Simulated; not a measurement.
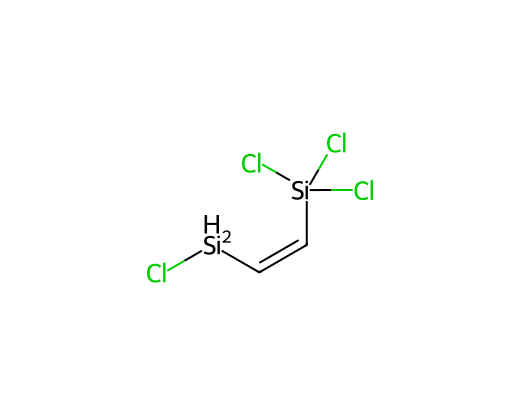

The drawing above gives the connectivity. Computed geometry: PBE0-D4/def2-TZVP optimisation. No frequency run is at hand to confirm it as a minimum.

What does the molecule look like in three dimensions?

It has 12 atoms: 2 carbon, 4 hydrogen, 4 chlorine and 2 silicon (C2H4Cl4Si2). As SMILES it reads `Cl[SiH2]/C=C\[Si](Cl)(Cl)Cl`. It has no ring. Among its groups: alkene, Si–H bond. The point group is C1. Coordination: 2 Si tetrahedral; 2 C trigonal planar.

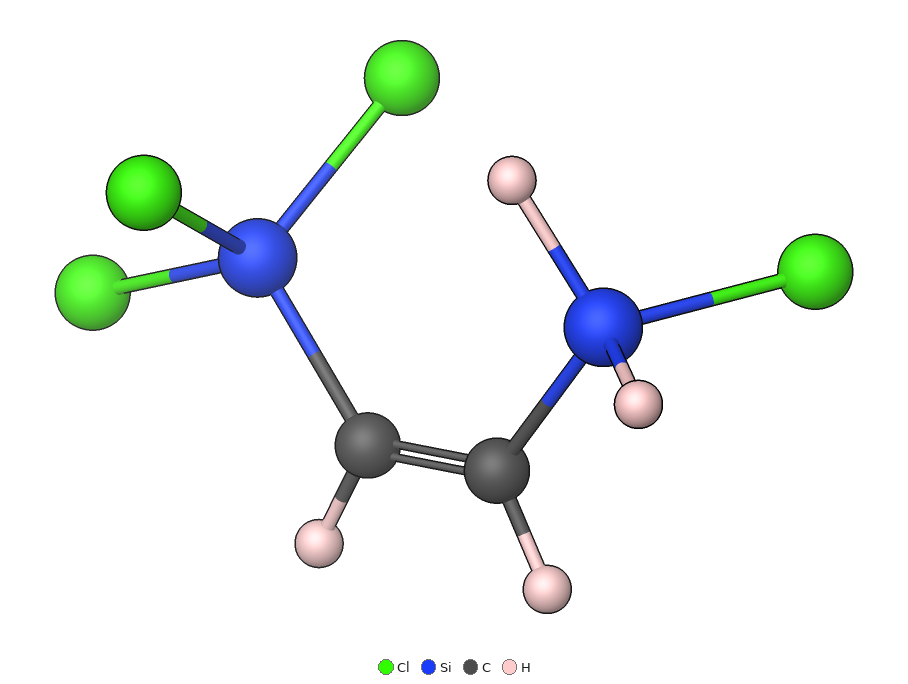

The PBE0-D4/def2-TZVP relaxation behind this needed 16 s of wall time on one NVIDIA H100 GPU, with 2 threads (processor not recorded). Shared GPU; development build.
